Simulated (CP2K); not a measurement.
# C2H4N (SMILES [H]/[C]=N/C) at AM1

Aim: the energy change on altering one bond length of C2H4N at AM1, from 2 runs. 

The results are computed with CP2K 2026.2.

4 further runs of the same task are left out: 4 that didn't finish.

### 1 The system as given

C2H4N has 7 atoms, charge 0, and is taken as a doublet. SMILES: `[H]/[C]=N/C`. The coordinates come from a GFN2-xTB relaxation.

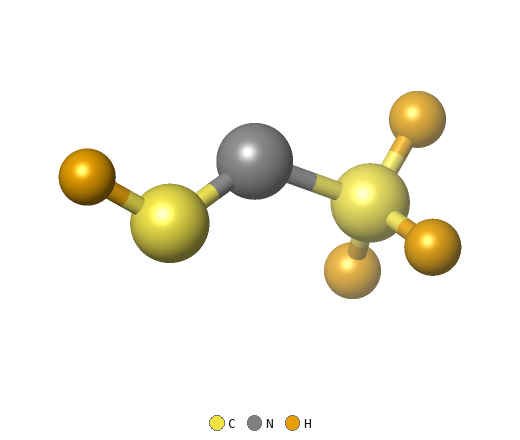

Viewed from a chosen angle; carbon yellow, nitrogen grey, hydrogen amber.

### 2 A single-point energy at AM1

Contents of run.inp:

```
&GLOBAL
 PROJECT run
 RUN_TYPE ENERGY
 PRINT_LEVEL MEDIUM
&END GLOBAL

&FORCE_EVAL
 METHOD QUICKSTEP
 &DFT
  CHARGE 0
  MULTIPLICITY 2
  LSD T
  &QS
   METHOD AM1
   EPS_DEFAULT 1.0E-10
   &SE
    &COULOMB
     CUTOFF [angstrom] 50
     RC_RANGE [angstrom] 0
    &END COULOMB
    &EXCHANGE
     CUTOFF [angstrom] 50
     RC_RANGE [angstrom] 0
    &END EXCHANGE
   &END SE
  &END QS
  &POISSON
   PERIODIC NONE
   POISSON_SOLVER ANALYTIC
  &END POISSON
  &SCF
   SCF_GUESS ATOMIC
   EPS_SCF 1.0E-06
   MAX_SCF 100
   &DIAGONALIZATION
    ALGORITHM STANDARD
   &END DIAGONALIZATION
   &MIXING
    METHOD DIRECT_P_MIXING
    ALPHA 0.4
   &END MIXING
  &END SCF
  &PRINT
   &MOMENTS
    PERIODIC F
    REFERENCE COM
    MAX_MOMENT 1
   &END MOMENTS
   &MO ON
    ENERGIES T
    OCCUPATION_NUMBERS T
    NDIGITS 6
    &EACH
     QS_SCF 0
    &END EACH
    ADD_LAST NUMERIC
   &END MO
   &HIRSHFELD OFF
   &END HIRSHFELD
  &END PRINT
 &END DFT
 &SUBSYS
  &CELL
   ABC [angstrom] 13.6 11.6 11.9
   PERIODIC NONE
  &END CELL
  &COORD
   SCALED T
   C    0.44507831   0.44252759   0.41863403
   N    0.48976654   0.49352845   0.49368193
   C    0.59235625   0.51578103   0.50551387
   H    0.36616581   0.43267672   0.42208950
   H    0.63383419   0.43560690   0.51428782
   H    0.60224816   0.56732328   0.58136597
   H    0.62128787   0.56356810   0.43362395
  &END COORD
 &END SUBSYS
&END FORCE_EVAL
```

On the command line:

```console
$ OMP_NUM_THREADS=1 cp2k.psmp -i run.inp -o run.out
```

Output:

```text
CP2K| version string:                                       CP2K version 2026.2
[...]
 GLOBAL| Method name                                                        CP2K
[...]
 GLOBAL| Run type                                                         ENERGY
[...]
                             - Atoms:                                          7
[...]
                             - Spherical basis functions:                     16
[...]
 Number of electrons:                                                          9
[...]
     1 P_Mix/Diag. 0.40E+00    0.0     0.39608300       -13.8603868577 -1.39E+01
[...]
    18 DIIS/Diag.  0.69E-06    0.0     0.00000100       -18.9598867632 -7.35E-12
  *** SCF run converged in    18 steps ***
  Core-core repulsion energy [eV]:                            825.86562542524837
  Core Hamiltonian energy [eV]:                              -805.95835946593252
  Two-electron integral energy [eV]:                        -1071.66404509791005
  Electronic energy [eV]:                                   -1341.79038201488743
  Total energy [eV]:                                         -515.92475658963906
  Atomic reference energy [eV]:                               518.38359028378045
  Heat of formation [kcal/mol]:                                56.70205650692407
[...]
 SE_DIPOLE| Moment [Debye]         -0.51931113      -0.08194417      -0.04100362
 SE_DIPOLE| Derivative [a.u.]       0.00000000       0.00000000       0.00000000
 ENERGY| Total FORCE_EVAL ( QS ) energy [hartree]            -18.959886763176598
[...]
```

Run time: 1.4 s. Hardware: 1 thread of Intel Xeon Platinum 8259CL at 2.50GHz (Skylake/Cascade Lake), shared host; peak memory 0.19 GiB.

### 3 The distorted shape at the same level

Contents of mol.inp:

```
&GLOBAL
    PROJECT_NAME mol
    RUN_TYPE ENERGY
    PRINT_LEVEL MEDIUM
&END
&FORCE_EVAL
    METHOD QS
    &DFT
        MULTIPLICITY 2
        UKS T
        &QS
            METHOD AM1
            EPS_DEFAULT 1.0E-10
            &SE
                &COULOMB
                    CUTOFF [angstrom] 50
                    RC_RANGE [angstrom] 0
                &END
                &EXCHANGE
                    CUTOFF [angstrom] 50
                    RC_RANGE [angstrom] 0
                &END
            &END
        &END
        &POISSON
            PERIODIC NONE
            POISSON_SOLVER ANALYTIC
        &END
        &SCF
            SCF_GUESS ATOMIC
            EPS_SCF 1.0E-06
            MAX_SCF 100
            &DIAGONALIZATION
                ALGORITHM STANDARD
            &END
            &MIXING
                METHOD DIRECT_P_MIXING
                ALPHA 0.4
            &END
        &END
        &PRINT
            &MOMENTS
                PERIODIC F
                REFERENCE COM
                MAX_MOMENT 1
            &END
            &MO ON
                ENERGIES T
                OCCUPATION_NUMBERS T
                NDIGITS 6
                &EACH
                    QS_SCF 0
                &END
                ADD_LAST NUMERIC
            &END
            &HIRSHFELD OFF
            &END
        &END
    &END
    &SUBSYS
        &CELL
            ABC 13.6 11.6 11.9
            PERIODIC NONE
        &END
        &COORD
            SCALED T
            C    0.44507831   0.44252759   0.41863403
            N    0.48976654   0.49352845   0.49368193
            C    0.59235625   0.51578103   0.50551387
            H    0.36616581   0.43267672   0.42208950
            H    0.63383419   0.43560690   0.51428782
            H    0.60224816   0.56732328   0.58136597
            H    0.61839426   0.55878862   0.44081412
        &END
    &END
&END
```

On the command line:

```console
$ OMP_NUM_THREADS=1 cp2k.psmp -i mol.inp -o mol.out
```

Output:

```text
CP2K| version string:                                       CP2K version 2026.2
[...]
 GLOBAL| Method name                                                        CP2K
[...]
 GLOBAL| Run type                                                         ENERGY
[...]
                             - Atoms:                                          7
[...]
                             - Spherical basis functions:                     16
[...]
 Number of electrons:                                                          9
[...]
     1 P_Mix/Diag. 0.40E+00    0.0     0.39646976       -13.8010017150 -1.38E+01
[...]
    18 DIIS/Diag.  0.69E-06    0.0     0.00000091       -18.9458634012 -7.25E-12
  *** SCF run converged in    18 steps ***
  Core-core repulsion energy [eV]:                            831.09613685005638
  Core Hamiltonian energy [eV]:                              -806.69068470698573
  Two-electron integral energy [eV]:                        -1079.89722729661594
  Electronic energy [eV]:                                   -1346.63929835529370
  Total energy [eV]:                                         -515.54316150523744
  Atomic reference energy [eV]:                               518.38359028378045
  Heat of formation [kcal/mol]:                                65.50184890039216
[...]
 SE_DIPOLE| Moment [Debye]         -0.50816173      -0.06859003      -0.05726688
 SE_DIPOLE| Derivative [a.u.]       0.00000000       0.00000000       0.00000000
 ENERGY| Total FORCE_EVAL ( QS ) energy [hartree]            -18.945863401247884
[...]
```

It took 1.2 s on 1 thread of Intel Xeon Platinum 8259CL at 2.50GHz (Skylake/Cascade Lake), shared host; peak memory 0.18 GiB.

### 4 Summary of results

Level: AM1.

| quantity | value |
| --- | --- |
| first shape: total energy | -18.95989 Eh |
| first shape: dipole moment | 0.53 D |
| first shape: HOMO energy (highest over α and β) | -8.86 eV |
| first shape: heat of formation | 56.7 kcal/mol |
| distorted shape: total energy | -18.94586 Eh |
| distorted shape: dipole moment | 0.52 D |
| distorted shape: HOMO energy (highest over α and β) | -8.88 eV |
| distorted shape: heat of formation | 65.5 kcal/mol |
| energy change with the C3–H7 bond shortened from 1.093 to 0.983 Å | 0.382 eV |

With the C3–H7 bond shortened from 1.093 to 0.983 Å the energy rises by 0.38 eV (8.8 kcal/mol). The first shape isn't relaxed at this level, so the change isn't measured from a minimum.
